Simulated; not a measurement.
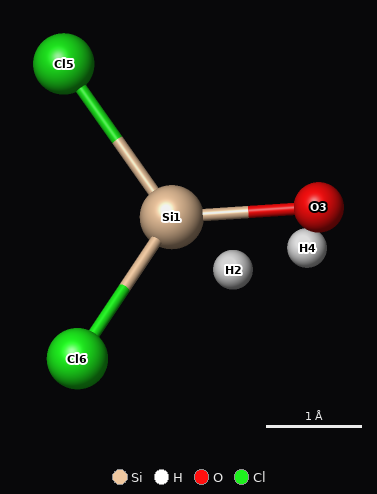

Figure 1. The input geometry (ball-and-stick view, seen at a tilt; atoms are numbered from 1 in the order of the input). Bond lengths as drawn: Cl–Si 1.99 Å and O–Si 1.55 Å.

**Geometry relaxation of SiH2Cl2O**

SiH2Cl2O, computed with RKS PBE0/6-31G*.

The input holds or restrains some coordinates. It belongs to a series of runs on one base structure; here: pulled along the bonds that form and break, towards end A. Figures and captions count atoms from 1; the log counts them from 0 in places.

### Log
```
The last accepted step is kept in [file] (removed where the run ends without a failure and the disk answers)
Engine: dft, x86_64-unknown-linux-gnu
Functional definition: PBE0
  parameter a = 0.25
  parameter kappa = 0.804
  parameter beta = 0.06672455060314922
  exchange = (1 - a)*pbe_x(kappa = kappa, mu = beta*pi^2/3) + a*exact_x
  correlation = pbe_c(beta = beta)
759 factors; integrals over basis functions are off by at most 4.5e-4 eV
mean field evaluation 1: about -34982.2460 eV, gradient 5.5e1 eV
mean field evaluation 2: about -34955.9247 eV, gradient 1.2e2 eV
mean field evaluation 4: about -34987.8142 eV, gradient 4.2e0 eV
mean field evaluation 8: about -34987.8786 eV, gradient 3.7e-2 eV
mean field -34987.87858002 eV, -1285.7808221800 hartree, gradient 6.0e-5 eV, S^2 0.000000; 0 other end points of the search recorded, 0 dependent functions left out
the calculation of the forces begins
reference -34987.87860215 eV, -1285.7808229930 hartree; 29, 29 occupied and 47, 47 virtual orbitals, 759 factors
relax step   1: F+E_penalty+E_count = -34987.87858002 eV  Δ(F+E_penalty+E_count) = +0.000e0 eV  max|allowed force component| = 1.844e0 eV/Å  E_restraint = 17.70842599 eV  max|allowed force component, restraints' pulls added| = 2.858e1 eV/Å  Δτ_max = 0.0000 Å  (25 SCF iters, accepted)
  distance H 3 - H 1 = 0.9860 Å
  distance Si 0 - H 1 = 1.8761 Å
  distance H 3 - O 2 = 1.2864 Å
these checks for a lower state are left out or cut short: starts, cluster_reference, orbital_swaps, neighbouring_geometries, increment
759 factors; integrals over basis functions are off by at most 4.1e-4 eV
mean field evaluation 16: about -34988.1394 eV, gradient 1.3e1 eV
mean field -34989.07755911 eV, -1285.8248838487 hartree, gradient 2.5e-5 eV, S^2 0.000000; 0 other end points of the search recorded, 0 dependent functions left out
the calculation of the forces begins
reference -34989.07758133 eV, -1285.8248846653 hartree; 29, 29 occupied and 47, 47 virtual orbitals, 759 factors
relax step   2: F+E_penalty+E_count = -34989.07755911 eV  Δ(F+E_penalty+E_count) = -1.199e0 eV  max|allowed force component| = 3.286e0 eV/Å  E_restraint = 6.78243092 eV  max|allowed force component, restraints' pulls added| = 1.859e1 eV/Å  Δτ_max = 0.1949 Å  (32 SCF iters, accepted)
  distance H 3 - H 1 = 1.3424 Å
  distance Si 0 - H 1 = 1.7220 Å
  distance H 3 - O 2 = 1.1354 Å
these checks for a lower state are left out or cut short: starts, cluster_reference, orbital_swaps, neighbouring_geometries, increment
759 factors; integrals over basis functions are off by at most 4.3e-4 eV
mean field -34990.31857915 eV, -1285.8704904939 hartree, gradient 6.0e-6 eV, S^2 0.000000; 0 other end points of the search recorded, 0 dependent functions left out
the calculation of the forces begins
reference -34990.31860146 eV, -1285.8704913138 hartree; 29, 29 occupied and 47, 47 virtual orbitals, 759 factors
relax step   3: F+E_penalty+E_count = -34990.31857915 eV  Δ(F+E_penalty+E_count) = -1.241e0 eV  max|allowed force component| = 1.915e0 eV/Å  E_restraint = 1.31504257 eV  max|allowed force component, restraints' pulls added| = 6.575e0 eV/Å  Δτ_max = 0.1949 Å  (27 SCF iters, accepted)
  distance H 3 - H 1 = 1.6557 Å
  distance Si 0 - H 1 = 1.5535 Å
  distance H 3 - O 2 = 0.9697 Å
these checks for a lower state are left out or cut short: starts, cluster_reference, orbital_swaps, neighbouring_geometries, increment
759 factors; integrals over basis functions are off by at most 3.8e-4 eV
mean field evaluation 32: about -34990.7477 eV, gradient 2.3e-1 eV
mean field -34990.76456428 eV, -1285.8868801453 hartree, gradient 1.0e-5 eV, S^2 0.000000; 0 other end points of the search recorded, 0 dependent functions left out
the calculation of the forces begins
reference -34990.76458669 eV, -1285.8868809688 hartree; 29, 29 occupied and 47, 47 virtual orbitals, 759 factors
relax step   4: F+E_penalty+E_count = -34990.76456428 eV  Δ(F+E_penalty+E_count) = -4.460e-1 eV  max|allowed force component| = 1.537e0 eV/Å  E_restraint = 0.03848403 eV  max|allowed force component, restraints' pulls added| = 1.579e0 eV/Å  Δτ_max = 0.1850 Å  (27 SCF iters, accepted)
  distance H 3 - H 1 = 1.9610 Å
  distance Si 0 - H 1 = 1.4059 Å
  distance H 3 - O 2 = 0.9961 Å
these checks for a lower state are left out or cut short: starts, cluster_reference, orbital_swaps, neighbouring_geometries, increment
759 factors; integrals over basis functions are off by at most 4.0e-4 eV
mean field -34990.80891778 eV, -1285.8885101061 hartree, gradient 2.1e-5 eV, S^2 0.000000; 0 other end points of the search recorded, 0 dependent functions left out
the calculation of the forces begins
reference -34990.80894010 eV, -1285.8885109264 hartree; 29, 29 occupied and 47, 47 virtual orbitals, 759 factors
relax step   5: F+E_penalty+E_count = -34990.80891778 eV  Δ(F+E_penalty+E_count) = -4.435e-2 eV  max|allowed force component| = 9.481e-1 eV/Å  E_restraint = 0.01896043 eV  max|allowed force component, restraints' pulls added| = 2.535e-1 eV/Å  Δτ_max = 0.0431 Å  (27 SCF iters, accepted)
  distance H 3 - H 1 = 1.9475 Å
  distance Si 0 - H 1 = 1.4425 Å
  distance H 3 - O 2 = 0.9703 Å
these checks for a lower state are left out or cut short: starts, cluster_reference, orbital_swaps, neighbouring_geometries, increment
759 factors; integrals over basis functions are off by at most 4.0e-4 eV
mean field -34990.81352099 eV, -1285.8886792712 hartree, gradient 1.4e-5 eV, S^2 0.000000; 0 other end points of the search recorded, 0 dependent functions left out
the calculation of the forces begins
reference -34990.81354335 eV, -1285.8886800929 hartree; 29, 29 occupied and 47, 47 virtual orbitals, 759 factors
relax step   6: F+E_penalty+E_count = -34990.81352099 eV  Δ(F+E_penalty+E_count) = -4.603e-3 eV  max|allowed force component| = 9.970e-1 eV/Å  E_restraint = 0.02098741 eV  max|allowed force component, restraints' pulls added| = 8.522e-2 eV/Å  Δτ_max = 0.0082 Å  (23 SCF iters, accepted)
  distance H 3 - H 1 = 1.9512 Å
  distance Si 0 - H 1 = 1.4406 Å
  distance H 3 - O 2 = 0.9718 Å
759 factors; integrals over basis functions are off by at most 4.0e-4 eV
mean field evaluation 64: about -34990.8135 eV, gradient 4.6e-4 eV
```

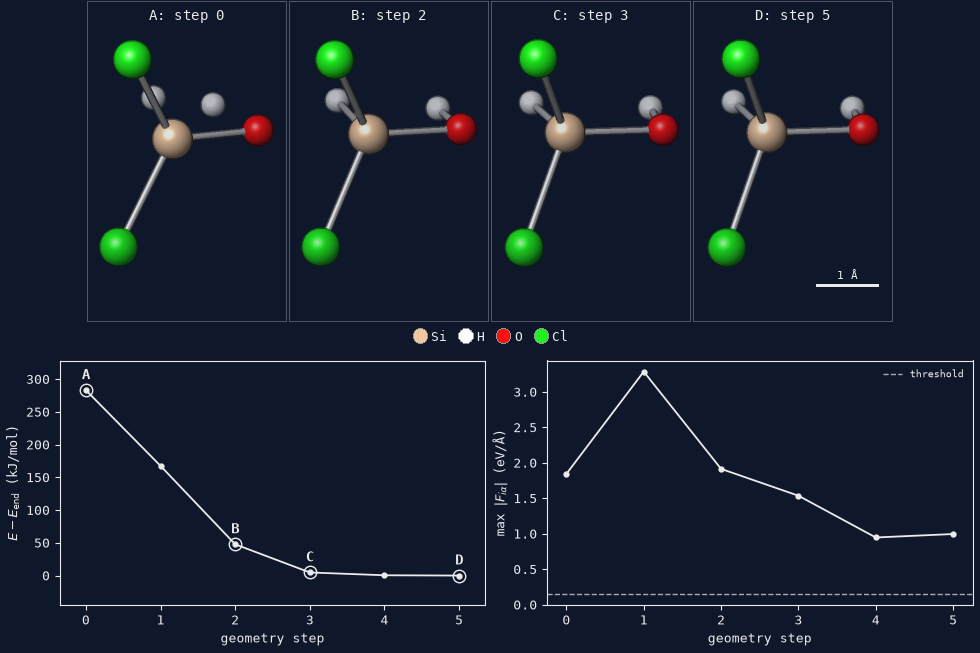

Figure 2. Frames of the restrained relaxation (ball-and-stick view, seen at a tilt) above the curves, on which the letters mark them (the first geometry is step 0 here and step 1 in the log).

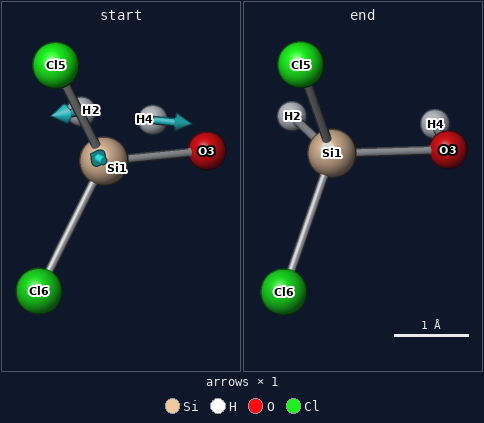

Figure 3. Before (left) and after (right) the restrained relaxation, at one scale (ball-and-stick view, seen at a tilt). The teal arrows give the displacements, at true length. After 5 geometry steps the energy has fallen by 283.2 kJ/mol. Largest force component: 1.8 eV/Å at the start, 1 eV/Å at the end. H4 moves most after the best rigid fit: 0.55 Å. By element the largest moves are H 0.55 Å, Si 0.32 Å, Cl 0.04 Å, O 0.04 Å. Distances before and after: Si1–H2 1.876 → 1.441 Å, O3–H4 1.286 → 0.972 Å, Si1–O3 1.553 → 1.645 Å, Si1–Cl5 1.986 → 2.038 Å. New bonds form: O3–H4 (1.29 → 0.97 Å), Si1–H2 (1.88 → 1.44 Å). Among the angles that change: O3–Si1–Cl6 121.5° → 113.1°, O3–Si1–Cl5 121.5° → 113.2°, Cl5–Si1–Cl6 111.8° → 108.6°. (Atoms are counted from 1 in the order of the input.)

```
mean field -34990.81352099 eV, -1285.8886792712 hartree, gradient 1.4e-5 eV, S^2 0.000000; 1 other end points of the search recorded, 0 dependent functions left out
the calculation of the forces begins
reference -34990.81354335 eV, -1285.8886800929 hartree; 29, 29 occupied and 47, 47 virtual orbitals, 759 factors
Total energy: -34990.81354335 eV, -1285.8886800929 hartree
Atom 0 at    -0.062596     0.226508     0.164711 Å, force     0.464400     0.436017    -0.147601 eV/Å
Atom 1 at    -1.070818    -0.754341     0.475855 Å, force    -0.996968    -0.084177     0.753262 eV/Å
Atom 2 at     0.750544    -0.675258    -0.944786 Å, force    -0.050802     0.083656     0.080893 eV/Å
Atom 3 at     0.164600    -1.446554    -0.866380 Å, force     0.579701    -0.435302    -0.685639 eV/Å
Atom 4 at    -0.853281     1.935142    -0.615541 Å, force     0.007374    -0.005625     0.006667 eV/Å
Atom 5 at     1.071550     0.714504     1.786042 Å, force    -0.003706     0.005432    -0.007581 eV/Å
Dipole moment:    -0.280857    -0.387279     0.027855 e Å
```

### Trajectory as extended XYZ (Å, eV, eV/Å), 6 frames, from step=1 to step=6
```
6
Properties=species:S:1:pos:R:3:forces:R:3 step=1 energy=-34987.87858
Si    0.1909    0.3904    0.0456   -1.5445  -1.8442   0.2892
H    -0.9240   -1.1131    0.1735   -0.7547   1.0467   1.1412
O     0.7742   -0.6489   -0.9500    1.0961  -1.1212  -1.4442
H    -0.2235   -1.3178   -0.4895    1.3104   1.0624  -0.5150
Cl   -0.8659    1.9507   -0.5827   -0.3561   0.6190  -0.1149
Cl    1.0483    0.7387    1.8030    0.2488   0.2373   0.6437
6
Properties=species:S:1:pos:R:3:forces:R:3 step=2 energy=-34989.07756
Si    0.1177    0.3033    0.0599   -3.2863  -0.2857   2.4805
H    -0.9976   -0.9873    0.2962    0.2611   1.9982   0.8121
O     0.7764   -0.6701   -0.9625   -0.2647  -3.2116  -1.4135
H    -0.0762   -1.3350   -0.6160    2.9655   1.2736  -1.7343
Cl   -0.8669    1.9503   -0.5813    0.0997   0.1537  -0.1522
Cl    1.0466    0.7388    1.8036    0.2247   0.0719   0.0074
6
Properties=species:S:1:pos:R:3:forces:R:3 step=3 energy=-34990.31858
Si    0.0259    0.2433    0.1028   -1.9153   0.3408   1.7047
H    -1.0306   -0.8594    0.3874    0.0252   1.3208   0.6566
O     0.7507   -0.7106   -0.9624    1.0680  -0.1895  -0.9506
H     0.0672   -1.3632   -0.7450    0.5403  -1.2540  -1.0703
Cl   -0.8634    1.9508   -0.5839    0.1939  -0.1400  -0.1061
Cl    1.0501    0.7391    1.8009    0.0879  -0.0780  -0.2343
6
Properties=species:S:1:pos:R:3:forces:R:3 step=4 energy=-34990.76456
Si   -0.0598    0.2242    0.1615    1.2809   0.7699  -0.6268
H    -1.0525   -0.7187    0.4811   -1.5368  -0.6816   0.8790
O     0.7671   -0.6850   -0.9615   -1.0296  -0.4160   0.6015
H     0.1551   -1.4657   -0.8714    1.2128   0.3946  -0.7656
Cl   -0.8686    1.9336   -0.6079    0.0693  -0.0587  -0.0015
Cl    1.0587    0.7115    1.7982    0.0034  -0.0082  -0.0866
6
Properties=species:S:1:pos:R:3:forces:R:3 step=5 energy=-34990.80892
Si   -0.0630    0.2247    0.1648    0.5058   0.3879  -0.2168
H    -1.0748   -0.7552    0.4761   -0.9481  -0.0715   0.7298
O     0.7539   -0.6748   -0.9486   -0.0986   0.1932   0.1846
H     0.1643   -1.4404   -0.8610    0.5450  -0.5509  -0.7184
Cl   -0.8516    1.9319   -0.6145   -0.0200   0.0352  -0.0125
Cl    1.0713    0.7138    1.7831    0.0159   0.0060   0.0334
6
Properties=species:S:1:pos:R:3:forces:R:3 step=6 energy=-34990.81352
Si   -0.0626    0.2265    0.1647    0.4644   0.4360  -0.1476
H    -1.0708   -0.7543    0.4759   -0.9970  -0.0842   0.7533
O     0.7505   -0.6753   -0.9448   -0.0508   0.0837   0.0809
H     0.1646   -1.4466   -0.8664    0.5797  -0.4353  -0.6856
Cl   -0.8533    1.9351   -0.6155    0.0074  -0.0056   0.0067
Cl    1.0716    0.7145    1.7860   -0.0037   0.0054  -0.0076
```

The run was set up as follows.

### Input
```yaml
crystal:
  periodic: [false, false, false]
  atoms:
    - { symbol: Si, position_ang: [0.1909, 0.3904, 0.0456] }
    - { symbol: H, position_ang: [-0.924, -1.1131, 0.1735] }
    - { symbol: O, position_ang: [0.7742, -0.6489, -0.95] }
    - { symbol: H, position_ang: [-0.2235, -1.3178, -0.4895] }
    - { symbol: Cl, position_ang: [-0.8659, 1.9507, -0.5827] }
    - { symbol: Cl, position_ang: [1.0483, 0.7387, 1.803] }
basis:
  gaussian: { orbitals: "6-31G*" }
hamiltonian:
  xc: pbe0
relax:
  f_tol: 0.15
  max_steps: 25
  restrain:
    - { distance: [3, 1], at: 1.92, k: 30.0 }
    - { distance: [0, 1], at: 1.42, k: 30.0 }
    - { distance: [3, 2], at: 0.97, k: 30.0 }
```

Run as:
```bash
dft run input.yaml --threads 2 --pin off --max-ram 3072MiB --backend cpu --events-out ev --progress --plain --runs-dir out
```

### Key numbers

| quantity | value |
| --- | --- |
| outcome | converged under the restraints of the input |
| total energy | −34990.8135 eV |
| mean-field energy | −34990.8135 eV |
| largest force (length of the vector) at the end, held atoms and coordinates included | 1.252 eV/Å |
| hardware | 2 threads of Intel Xeon (Sapphire Rapids), 16 GiB of memory available, shared host |
| wall time | 9.7 s (CPU time 17 s) |
| peak memory | 0.17 GiB |
